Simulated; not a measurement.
**Molecular dynamics, with input and output: Si3N3H13 (part 5 of 5)**

Si3N3H13; RKS PBE/def2-SVP. It belongs to a series of runs on one base structure; here: dynamics from the highest image of the converged band.

Geometry of the input (Å):
```
Si 0.2057  -0.3089  0.0522
Si -0.3499  0.5395  2.9485
H  -1.8691  0.4688  3.0728
H  0.1079  0.5429  4.4052
H  -0.1409  2.0017  2.5522
H  1.5214  0.4094  0.0646
N  -1.0767  0.8611  -0.1497
H  -2.0253  0.4781  -0.2299
H  -1.0840  1.6314  0.5306
N  -0.1925  -1.3534  -1.2932
H  0.3587  -2.1828  -1.5214
H  -0.5319  -0.8982  -2.1445
N  0.7717  -1.8731  1.1592
H  0.0797  -2.6359  1.0739
Si 2.5119  -2.3966  1.0634
H  2.6689  -3.7301  1.7322
H  2.8959  -2.4872  -0.3845
H  3.3031  -1.3408  1.7674
H  0.5157  -1.2832  2.0575
```

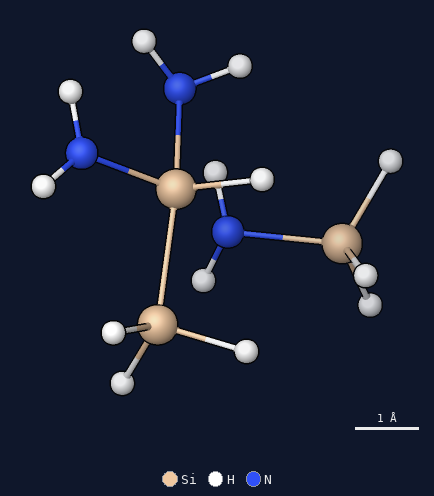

**Figure 1.** The geometry at step 171 of the log (ball-and-stick view, seen at a tilt).

### Trajectory as extended XYZ, continued
```
19
Properties=species:S:1:pos:R:3:forces:R:3 step=141 time_fs=70.5 energy=-28285.73363 temperature=380.2
Si    0.1279   -0.2334    0.3010   -0.0590   0.5841  -0.5852
Si   -0.1732    0.5550    2.7030    0.2860  -0.2112  -0.4150
H    -1.1769   -0.2361    3.4753   -0.2837  -0.3693   0.2123
H     1.0956    0.4249    3.5120    0.1377  -0.0682   0.0530
H    -0.6290    1.9710    2.9863    0.0238   0.0671  -0.2834
H     1.5906    0.1939    0.1580   -0.1302   0.1308  -0.0123
N    -1.2372    0.7614   -0.1703   -0.9516   0.6189  -0.1337
H    -1.7255    0.6884   -1.0878    0.3932   0.0934   0.6360
H    -1.7706    1.3779    0.4653    0.3400  -0.2831  -0.1810
N    -0.0902   -1.1981   -1.2840    0.5948  -0.3454   0.3501
H     0.8287   -1.3881   -1.7263   -0.2061  -0.0366   0.1441
H    -0.5961   -0.6422   -1.9800   -0.0892  -0.0878  -0.0862
N     0.6749   -2.1548    1.0108   -0.8319  -0.3037  -0.8513
H     0.1709   -2.6535    0.2038    0.8560   0.5405   0.6048
Si    2.4619   -2.3463    1.1961    0.1038   0.0926  -1.2265
H     2.7836   -3.3600    2.2212    0.0461  -0.3571   0.2875
H     2.8409   -2.8445   -0.2242    0.0634   0.3276   0.7939
H     3.0695   -1.0180    1.5674   -0.0530  -0.2539  -0.0500
H     0.1123   -2.3346    1.8350   -0.2401  -0.1388   0.7429
19
Properties=species:S:1:pos:R:3:forces:R:3 step=146 time_fs=73.0 energy=-28285.71656 temperature=372.5
Si    0.1232   -0.2221    0.3217   -0.4966   0.6154  -0.9322
Si   -0.1635    0.5458    2.6780    0.1775  -0.5159   0.0696
H    -1.1364   -0.2786    3.5110    0.0477  -0.0990  -0.0651
H     1.1650    0.3999    3.4167   -0.1252   0.0463  -0.0190
H    -0.6442    1.9542    2.9599    0.0837   0.0420  -0.2360
H     1.5894    0.2036    0.1663   -0.1574   0.0818   0.0098
N    -1.2539    0.7650   -0.1724    0.0451  -0.0277  -0.1409
H    -1.6869    0.7072   -1.0980    0.0792   0.0099  -0.0177
H    -1.7943    1.3844    0.4137   -0.1492   0.3459   0.5371
N    -0.0865   -1.1957   -1.2835   -0.7222   0.5345   0.1337
H     0.8389   -1.3376   -1.6775    0.5915  -0.2212  -0.3558
H    -0.6005   -0.6263   -2.0138    0.5822  -0.7551   0.8424
N     0.6657   -2.1589    1.0151   -0.8199  -0.4451  -0.0019
H     0.1621   -2.6384    0.2173    0.7773   0.3309   0.0015
Si    2.4620   -2.3468    1.2029    0.0353   0.2987  -1.6559
H     2.8021   -3.3480    2.2030    0.0710  -0.6702   0.6013
H     2.8933   -2.8327   -0.2149   -0.0737   0.3615   0.8561
H     3.0635   -1.0267    1.5882   -0.0471  -0.1492  -0.0343
H     0.1098   -2.4526    1.8289    0.1008   0.2167   0.4076
19
Properties=species:S:1:pos:R:3:forces:R:3 step=151 time_fs=75.5 energy=-28285.73801 temperature=382.1
Si    0.1173   -0.2094    0.3404   -0.9174   0.5725  -1.2657
Si   -0.1535    0.5355    2.6532    0.0919  -0.8005   0.5361
H    -1.0933   -0.3269    3.5429    0.3177   0.1924  -0.3401
H     1.2270    0.3777    3.3205   -0.3495   0.1534  -0.0369
H    -0.6545    1.9399    2.9195    0.1269   0.0124  -0.1673
H     1.5794    0.2183    0.1752   -0.0882   0.0524   0.0196
N    -1.2706    0.7689   -0.1748    0.3567   0.0536   0.6609
H    -1.6436    0.7271   -1.1097   -0.2227   0.0023  -0.6654
H    -1.8232    1.4072    0.3894   -0.0023   0.1848   0.3812
N    -0.0849   -1.1915   -1.2821    0.6323  -0.0958   0.8560
H     0.8760   -1.2988   -1.6461   -0.0779  -0.1491  -0.1643
H    -0.5763   -0.6489   -2.0056    0.0133  -0.1160   0.1113
N     0.6532   -2.1649    1.0198   -0.2516  -0.3172   2.0469
H     0.1958   -2.6066    0.2271   -0.0130  -0.4015  -1.2101
Si    2.4621   -2.3469    1.2063   -0.1028  -0.0353  -0.7530
H     2.8237   -3.3724    2.2172   -0.1151  -0.2853   0.2340
H     2.9422   -2.8005   -0.1578   -0.0141   0.1528   0.2381
H     3.0550   -1.0436    1.6073    0.0200   0.0820   0.0522
H     0.1139   -2.5566    1.8444    0.5957   0.7423  -0.5337
19
Properties=species:S:1:pos:R:3:forces:R:3 step=156 time_fs=78.0 energy=-28285.71039 temperature=369.6
Si    0.1096   -0.1956    0.3564   -1.1899   0.4235  -1.5208
Si   -0.1432    0.5235    2.6295    0.0579  -0.8516   0.7491
H    -1.0325   -0.3647    3.5554    0.3286   0.3000  -0.4062
H     1.2693    0.3644    3.2226   -0.3624   0.2235   0.0414
H    -0.6573    1.9265    2.8691    0.1395   0.0054  -0.0876
H     1.5642    0.2362    0.1850    0.0164   0.0379   0.0070
N    -1.2861    0.7730   -0.1748   -0.2678   0.4541   0.2436
H    -1.6103    0.7478   -1.1518    0.0234   0.1256   0.2907
H    -1.8507    1.4388    0.3857    0.4587  -0.3888  -0.2004
N    -0.0805   -1.1878   -1.2769    2.0711  -0.8574   1.7422
H     0.9089   -1.2691   -1.6246   -0.7204  -0.0959   0.0343
H    -0.5529   -0.6772   -1.9930   -0.7116   0.6232  -0.8683
N     0.6397   -2.1724    1.0320    0.4037  -0.4736   0.7542
H     0.2341   -2.5925    0.1758    0.0680  -0.0555  -0.4296
Si    2.4621   -2.3469    1.2082   -0.3454  -0.3158   0.7138
H     2.8383   -3.4132    2.2447   -0.3228   0.2696  -0.2929
H     2.9912   -2.7597   -0.0882    0.2097  -0.1640  -0.7110
H     3.0477   -1.0561    1.6295    0.0693   0.2221   0.1348
H     0.1483   -2.6199    1.8347    0.0741   0.5179  -0.1942
19
Properties=species:S:1:pos:R:3:forces:R:3 step=161 time_fs=80.5 energy=-28285.65724 temperature=345.5
Si    0.0993   -0.1808    0.3692   -1.3023   0.2755  -1.7445
Si   -0.1328    0.5097    2.6073    0.0683  -0.6103   0.6762
H    -0.9533   -0.3857    3.5450    0.0806   0.1590  -0.1982
H     1.2910    0.3643    3.1276   -0.1414   0.2458   0.1827
H    -0.6520    1.9135    2.8135    0.1171   0.0182  -0.0084
H     1.5497    0.2564    0.1953    0.0725   0.0277  -0.0177
N    -1.3025    0.7789   -0.1739   -0.0327   0.1231  -0.4505
H    -1.5770    0.7756   -1.1794    0.0701   0.1785   0.8021
H    -1.8543    1.4516    0.3739    0.2341  -0.1423  -0.0600
N    -0.0684   -1.1871   -1.2650    0.6443   0.0055   0.7855
H     0.9059   -1.2456   -1.6035   -0.0171  -0.1226  -0.2102
H    -0.5630   -0.6778   -2.0192    0.0472  -0.2360   0.3450
N     0.6280   -2.1817    1.0470    1.2645  -0.2624  -1.8514
H     0.2762   -2.5810    0.1017    0.2021   0.4926   1.0159
Si    2.4613   -2.3476    1.2115   -0.3899  -0.2795   1.2809
H     2.8343   -3.4395    2.2563   -0.3765   0.4893  -0.5016
H     3.0515   -2.7275   -0.0575    0.2030  -0.2361  -0.9308
H     3.0440   -1.0565    1.6592    0.0268   0.1199   0.1259
H     0.1851   -2.6557    1.8173   -0.7707  -0.2460   0.7591
19
Properties=species:S:1:pos:R:3:forces:R:3 step=166 time_fs=83.0 energy=-28285.64362 temperature=339.2
Si    0.0862   -0.1655    0.3781   -1.1992   0.1439  -2.0439
Si   -0.1223    0.4946    2.5865    0.1395  -0.1666   0.4596
H    -0.8699   -0.3981    3.5237   -0.2859  -0.1493   0.2002
H     1.3046    0.3788    3.0433    0.1542   0.2322   0.3080
H    -0.6397    1.9015    2.7574    0.0668   0.0270   0.0657
H     1.5392    0.2782    0.2045    0.0391   0.0141  -0.0290
N    -1.3188    0.7852   -0.1745    0.7355  -0.4743   0.0064
H    -1.5412    0.8138   -1.1668   -0.2067   0.1794  -0.1790
H    -1.8455    1.4580    0.3604   -0.2347   0.4436   0.3984
N    -0.0533   -1.1865   -1.2495   -0.4715   0.4941   0.2841
H     0.9020   -1.2292   -1.5947    0.6572  -0.1168  -0.3917
H    -0.5729   -0.6896   -2.0285    0.4387  -0.6526   1.0189
N     0.6214   -2.1924    1.0553    1.4291  -0.3974  -1.0499
H     0.3276   -2.5444    0.0806   -0.2328   0.2155   0.9375
Si    2.4598   -2.3489    1.2173   -0.0572  -0.0268   0.5715
H     2.8087   -3.4387    2.2398   -0.2567   0.2754  -0.3094
H     3.1217   -2.7079   -0.0773   -0.2385  -0.0202  -0.1696
H     3.0416   -1.0505    1.6961   -0.0696  -0.1113   0.0357
H     0.1828   -2.6996    1.8345   -0.4073   0.0901  -0.1134
19
Properties=species:S:1:pos:R:3:forces:R:3 step=171 time_fs=85.5 energy=-28285.61058 temperature=324.2
Si    0.0706   -0.1498    0.3827   -0.8309  -0.0445  -2.3888
Si   -0.1114    0.4792    2.5668    0.2283   0.1485   0.5032
H    -0.8027   -0.4186    3.5136   -0.4605  -0.2926   0.4323
H     1.3264    0.4070    2.9770    0.2337   0.1991   0.3343
H    -0.6236    1.8911    2.7052    0.0030   0.0139   0.1369
H     1.5307    0.3009    0.2122   -0.0510   0.0005  -0.0193
N    -1.3323    0.7898   -0.1750    0.4444  -0.0768   0.6806
H    -1.5166    0.8630   -1.1627   -0.2795   0.2011  -0.6576
H    -1.8463    1.4853    0.3664    0.0468   0.0696   0.1036
N    -0.0393   -1.1842   -1.2323    0.9870  -0.0880   0.8948
H     0.9287   -1.2196   -1.6059   -0.1720  -0.0523   0.0320
H    -0.5626   -0.7347   -1.9857   -0.3567   0.0318  -0.0324
N     0.6210   -2.2046    1.0597    1.5172  -0.3069   1.2417
H     0.3641   -2.4971    0.1082   -0.8145  -0.4755  -0.5142
Si    2.4581   -2.3502    1.2243    0.1390   0.4410  -0.4003
H     2.7684   -3.4231    2.2064   -0.0182  -0.2747   0.1805
H     3.1779   -2.6898   -0.1078   -0.6462   0.1507   0.5290
H     3.0354   -1.0505    1.7352   -0.1189  -0.2424  -0.0419
H     0.1567   -2.7376    1.8454    0.1490   0.5972  -1.0143
19
Properties=species:S:1:pos:R:3:forces:R:3 step=176 time_fs=88.0 energy=-28285.62344 temperature=330.2
Si    0.0532   -0.1342    0.3822   -0.3192  -0.2899  -2.5915
Si   -0.1001    0.4640    2.5483    0.2746   0.1020   1.0490
H    -0.7612   -0.4545    3.5271   -0.2916  -0.0344   0.2210
H     1.3605    0.4470    2.9302    0.0000   0.1369   0.2643
H    -0.6073    1.8814    2.6612   -0.0611  -0.0161   0.1992
H     1.5192    0.3237    0.2186   -0.1247   0.0025  -0.0164
N    -1.3441    0.7942   -0.1732   -0.2894   0.6466  -0.2423
H    -1.5071    0.9232   -1.1884   -0.0381   0.0501   0.5142
H    -1.8444    1.5164    0.3783    0.3683  -0.4156  -0.2524
N    -0.0212   -1.1823   -1.2114    1.7252  -0.3996   1.1956
H     0.9476   -1.2131   -1.6162   -0.6189   0.0106   0.3007
H    -0.5729   -0.7794   -1.9437   -0.8717   0.3721  -0.7124
N     0.6272   -2.2181    1.0683    1.7309   0.1562   0.5316
H     0.3554   -2.4741    0.1122   -0.7281  -0.4045  -0.6356
Si    2.4566   -2.3506    1.2305   -0.0237   0.6320  -0.7639
H     2.7267   -3.4232    2.1830    0.1808  -0.6617   0.5099
H     3.1971   -2.6635   -0.1095   -0.7183   0.1596   0.6513
H     3.0225   -1.0640    1.7722   -0.0691  -0.1633  -0.0344
H     0.1353   -2.7449    1.8045   -0.1259   0.1164  -0.1881
19
Properties=species:S:1:pos:R:3:forces:R:3 step=180 time_fs=90.0 energy=-28285.70657 temperature=367.7
Si    0.0388   -0.1222    0.3778    0.0552  -0.4621  -2.5761
Si   -0.0906    0.4520    2.5350    0.2904  -0.0286   1.5997
H    -0.7410   -0.4854    3.5478   -0.0724   0.2758  -0.0908
H     1.3885    0.4851    2.9044   -0.2500   0.0578   0.1923
H    -0.5966    1.8730    2.6343   -0.1065  -0.0433   0.2320
H     1.5050    0.3420    0.2230   -0.1307   0.0279  -0.0315
N    -1.3542    0.7995   -0.1722   -0.3233   0.6287  -0.8671
H    -1.5022    0.9740   -1.1926    0.0457  -0.0905   0.8266
H    -1.8289    1.5263    0.3793    0.1800  -0.1880  -0.0212
N    -0.0020   -1.1817   -1.1912    0.0164   0.1738   0.1939
H     0.9395   -1.2076   -1.6132   -0.0173   0.0397   0.0620
H    -0.6139   -0.8021   -1.9349    0.0341  -0.2456   0.3362
N     0.6374   -2.2285    1.0768    1.4826   0.3399  -1.5288
H     0.3177   -2.4728    0.0901   -0.1020   0.1136   0.4725
Si    2.4554   -2.3500    1.2344   -0.3170   0.2305  -0.2532
H     2.7004   -3.4495    2.1843    0.2242  -0.4633   0.3299
H     3.1823   -2.6358   -0.0840   -0.5030   0.0674   0.3001
H     3.0091   -1.0819    1.8005    0.0204   0.0072   0.0324
H     0.1134   -2.7444    1.7613   -0.5267  -0.4409   0.7910
19
Properties=species:S:1:pos:R:3:forces:R:3 step=185 time_fs=92.5 energy=-28285.69086 temperature=360.8
Si    0.0209   -0.1081    0.3674    0.4086  -0.5644  -2.4024
Si   -0.0782    0.4370    2.5215    0.2567  -0.0516   2.0246
H    -0.7193   -0.5087    3.5683    0.0895   0.4837  -0.3307
H     1.4098    0.5352    2.8823   -0.3973  -0.0581   0.1359
H    -0.5892    1.8601    2.6131   -0.1503  -0.0745   0.2417
H     1.4806    0.3668    0.2266   -0.0649   0.0842  -0.0619
N    -1.3678    0.8082   -0.1740   -0.0082   0.1039  -0.4088
H    -1.4945    1.0335   -1.1610   -0.0484  -0.0099  -0.2348
H    -1.8020    1.5317    0.3823   -0.1895   0.3258   0.4771
N     0.0216   -1.1804   -1.1652   -1.6716   0.4402  -0.3635
H     0.9321   -1.1987   -1.6082    0.6674   0.0570  -0.2725
H    -0.6610   -0.8438   -1.9049    0.7461  -0.5447   0.9251
N     0.6552   -2.2405    1.0820   -0.0780  -0.4066  -1.3549
H     0.2674   -2.4646    0.0874    0.5403   0.3973   0.9016
Si    2.4533   -2.3489    1.2390   -0.7207  -0.5285   1.0380
H     2.6792   -3.5040    2.2009    0.2059   0.1456  -0.1771
H     3.1392   -2.5984   -0.0403    0.0195  -0.1106  -0.5506
H     2.9939   -1.1032    1.8378    0.1120   0.1764   0.1148
H     0.0639   -2.7620    1.7435    0.2829   0.1349   0.2985
19
Properties=species:S:1:pos:R:3:forces:R:3 step=190 time_fs=95.0 energy=-28285.69361 temperature=362.0
Si    0.0039   -0.0952    0.3518    0.6934  -0.4731  -2.1322
Si   -0.0652    0.4219    2.5124    0.1126   0.1425   1.9782
H    -0.6932   -0.5046    3.5704    0.0586   0.3762  -0.2618
H     1.4087    0.5821    2.8686   -0.2561  -0.1501   0.1311
H    -0.5907    1.8428    2.6063   -0.1744  -0.0948   0.2166
H     1.4525    0.3965    0.2266    0.0332   0.1366  -0.0855
N    -1.3817    0.8178   -0.1774   -0.2885   0.4194   0.3498
H    -1.4894    1.0928   -1.1412   -0.0923   0.1099  -0.8115
H    -1.7834    1.5515    0.4095   -0.0259  -0.0459   0.2035
N     0.0393   -1.1774   -1.1405   -0.2514   0.0239  -0.0332
H     0.9558   -1.1863   -1.6151   -0.1771   0.0780   0.1286
H    -0.6715   -0.9144   -1.8280   -0.1108  -0.1021  -0.1471
N     0.6730   -2.2542    1.0819   -1.0434  -0.8132   0.3378
H     0.2463   -2.4354    0.1322    0.5412   0.1543  -0.0294
Si    2.4496   -2.3489    1.2458   -0.7581  -0.9174   1.8034
H     2.6704   -3.5509    2.2080    0.1995   0.5461  -0.4850
H     3.0964   -2.5671   -0.0277    0.3510  -0.1750  -1.0172
H     2.9848   -1.1151    1.8815    0.1100   0.1285   0.0828
H     0.0309   -2.7724    1.7441    1.0787   0.6562  -0.2290
19
Properties=species:S:1:pos:R:3:forces:R:3 step=195 time_fs=97.5 energy=-28285.73989 temperature=383.1
Si   -0.0117   -0.0832    0.3317    0.9158  -0.1553  -1.7122
Si   -0.0520    0.4071    2.5073   -0.0880   0.4843   1.5019
H    -0.6644   -0.4794    3.5583   -0.1319  -0.0004   0.0850
H     1.3933    0.6202    2.8629    0.0859  -0.1845   0.1596
H    -0.6025    1.8200    2.6123   -0.1769  -0.0924   0.1644
H     1.4261    0.4343    0.2215    0.0790   0.1486  -0.1087
N    -1.3970    0.8293   -0.1800   -0.6976   1.1956  -0.4060
H    -1.4890    1.1560   -1.1597    0.0135  -0.2071   0.3773
H    -1.7664    1.5684    0.4479    0.1415  -0.4706  -0.2726
N     0.0557   -1.1742   -1.1160    0.7361  -0.1754   0.1205
H     0.9712   -1.1694   -1.6156   -0.6515   0.0727   0.3287
H    -0.6888   -0.9924   -1.7589   -0.8067   0.0771  -0.9025
N     0.6870   -2.2709    1.0831   -0.0906  -0.1756   1.1962
H     0.2547   -2.3974    0.1724    0.0560  -0.1623  -1.3204
Si    2.4445   -2.3508    1.2562   -0.2141  -0.8374   1.1473
H     2.6738   -3.5673    2.1879    0.2332   0.4946  -0.4261
H     3.0717   -2.5451   -0.0700    0.1296  -0.0327  -0.3512
H     2.9821   -1.1201    1.9296    0.0477  -0.0673  -0.0619
H     0.0549   -2.7491    1.7374    0.4189   0.0881   0.4808
19
Properties=species:S:1:pos:R:3:forces:R:3 step=200 time_fs=100.0 energy=-28285.79754 temperature=409.2
Si   -0.0253   -0.0715    0.3080    1.0081   0.3702  -1.0259
Si   -0.0390    0.3934    2.5055   -0.2278   0.7519   0.9449
H    -0.6435   -0.4543    3.5513   -0.3092  -0.3810   0.4197
H     1.3826    0.6475    2.8667    0.3438  -0.1805   0.1678
H    -0.6248    1.7917    2.6280   -0.1535  -0.0645   0.0991
H     1.4039    0.4806    0.2098    0.0274   0.1124  -0.1473
N    -1.4149    0.8455   -0.1842   -0.4392   0.8322  -0.8960
H    -1.4885    1.2083   -1.1609   -0.0085  -0.2774   0.6767
H    -1.7432    1.5615    0.4736   -0.1023  -0.0791  -0.0819
N     0.0739   -1.1717   -1.0915   -1.6134  -0.1406  -0.9433
H     0.9547   -1.1481   -1.6005    0.1987   0.0727  -0.2255
H    -0.7415   -1.0684   -1.7327    0.6370  -0.1806   0.2104
N     0.7004   -2.2885    1.0883    0.3157   0.2790  -0.1738
H     0.2707   -2.3671    0.1464    0.2624  -0.1536  -0.4088
Si    2.4389   -2.3544    1.2689    0.3995  -0.3639  -0.0686
H     2.6915   -3.5563    2.1439    0.3354   0.0035  -0.0532
H     3.0544   -2.5251   -0.1321   -0.1776   0.1182   0.5635
H     2.9823   -1.1287    1.9740    0.0152  -0.1939  -0.1899
H     0.1019   -2.7213    1.7600   -0.5115  -0.5248   1.1322
```

### Results in brief

- outcome: finished
- mean temperature over the second half: 338 K
- trajectory: 200 steps, 100 fs
- ensemble: nve
- temperature in the input: 300.0 K
- time step: 0.5 fs
- potential energy (last step): −28285.7976 eV
- mean-field energy (last step): −28285.7976 eV
- largest force (length of the vector) (last step): 1.874 eV/Å
- wall time: 13 min (CPU time 47 min)
- peak memory: 0.28 GiB

### Remarks

So short a trajectory is not equilibrated.

Hardware used: 4 threads of Intel Xeon Platinum 8259CL (Skylake/Cascade Lake). The host was shared with other jobs. The program was a development build.
